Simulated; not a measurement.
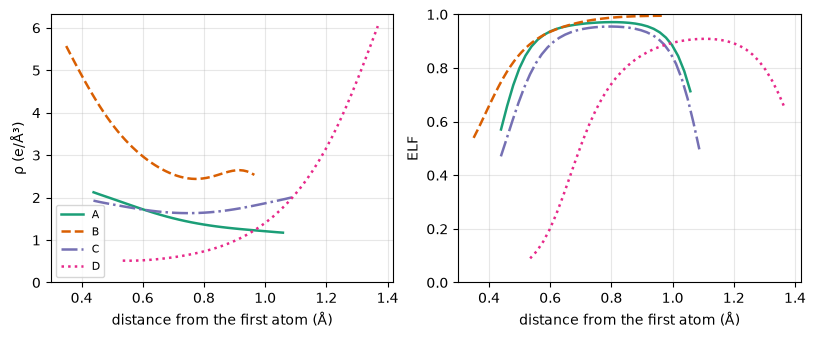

The picture shows: C$_{2}$H$_{7}$B···H$_{2}$O. Total electron density and electron localisation function along straight lines between neighbouring atoms. The curves leave out the atomic cores.

The reactant side of a reaction path; geometry: PBE0-D4/def2-TZVP.

Computed with RKS PBE0-D4/def2-TZVPP.

The calculation's input:

```
crystal:
  periodic: [false, false, false]
  atoms:
    - {symbol: B, position_ang: [-0.797311, 0.702797, 0.630259]}
    - {symbol: C, position_ang: [0.111573, -0.610493, 0.643365]}
    - {symbol: C, position_ang: [0.340809, -1.260139, -0.718500]}
    - {symbol: H, position_ang: [-1.829380, 0.613050, 0.005885]}
    - {symbol: H, position_ang: [-0.881644, 1.306448, 1.673387]}
    - {symbol: H, position_ang: [0.883429, 2.033849, 0.101036]}
    - {symbol: O, position_ang: [0.040148, 1.845526, -0.327982]}
    - {symbol: H, position_ang: [1.079245, -0.433990, 1.136158]}
    - {symbol: H, position_ang: [-0.401297, -1.328900, 1.295769]}
    - {symbol: H, position_ang: [0.909976, -2.191964, -0.655495]}
    - {symbol: H, position_ang: [-0.610037, -1.483270, -1.210637]}
    - {symbol: H, position_ang: [0.910356, -0.613761, -1.402184]}
    - {symbol: H, position_ang: [0.244036, 1.420844, -1.171060]}
basis:
  gaussian: {orbitals: def2-TZVPP}
hamiltonian: {xc: pbe0, dispersion: d4}
output: {orbitals: {seedname: orbitals}}
```

Run with:

```sh
dft run in.yaml --threads 4 --pin off --events-out ev --progress --plain --max-ram 9574MiB
```

Which curve belongs to which contact (B–O, C–B, C–C and O–H)? The first atom named is at distance zero.

Answer. Curve A: C–B (1.60 Å): ρ at the midpoint is about 1.4 e/Å³; the ELF peaks at about 1 between the atoms: a shared electron pair. Curve B: O–H (0.96 Å): the density is about 3.9 e/Å³ at the midpoint; the ELF climbs to about 1 towards the hydrogen, as it does in any bond to H; an ordinary covalent bond to hydrogen. Curve C: C–C (1.53 Å): ρ at the midpoint is about 1.6 e/Å³; the ELF peaks at about 0.95 between the atoms: a covalent bond. Curve D: B1···O7 (1.71 Å): the density falls to about 0.51 e/Å³ on the way; the ELF peaks at about 0.90 between the atoms.

The PBE0-D4/def2-TZVPP run behind this (13 atoms in its input) needed 5.5 s of wall time on 4 threads of Intel Xeon at 2.5 GHz. The host was shared, so the time is rough. The program was a development build.
